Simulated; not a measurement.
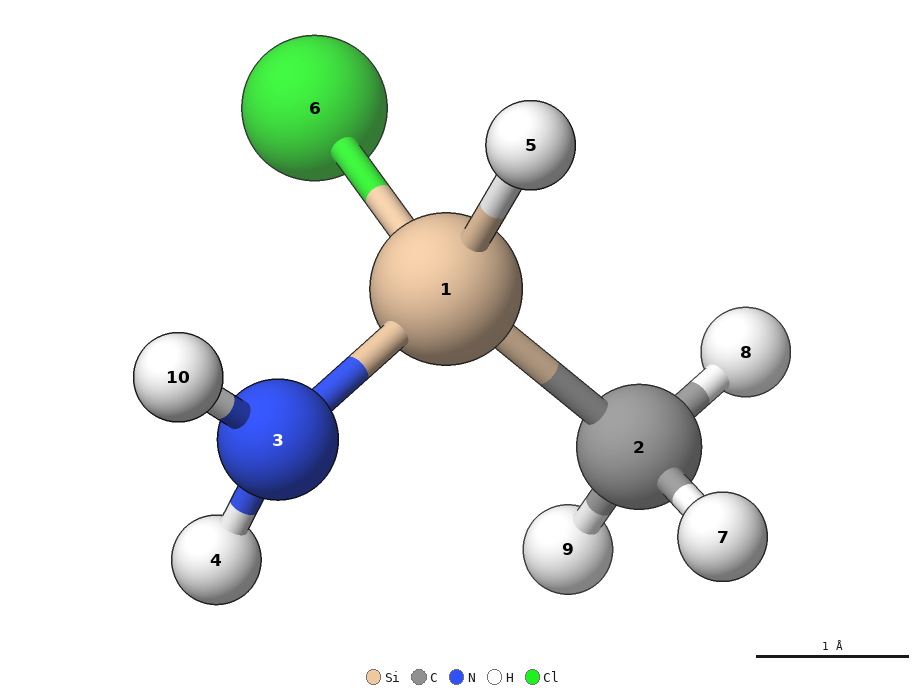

Numbered structure. The geometry was computed by an optimisation with PBE0-D4/def2-TZVP.

Question: Describe the coordination of atom 2.

Answer: C2 has 4 neighbours (Si1 at 1.85, H7 at 1.09, H8 at 1.09, H9 at 1.09 Å); the arrangement is tetrahedral.

Question: What is the geometry at Si1?

Answer: Si1 has 4 neighbours (C2 at 1.85, N3 at 1.71, H5 at 1.48, Cl6 at 2.08 Å); the arrangement is tetrahedral.

Run time: the PBE0-D4/def2-TZVP run behind this (10 atoms in its input) took 43 s on 4 threads of Arm Neoverse V1. The host was shared, so the time is rough. The program was a development build.
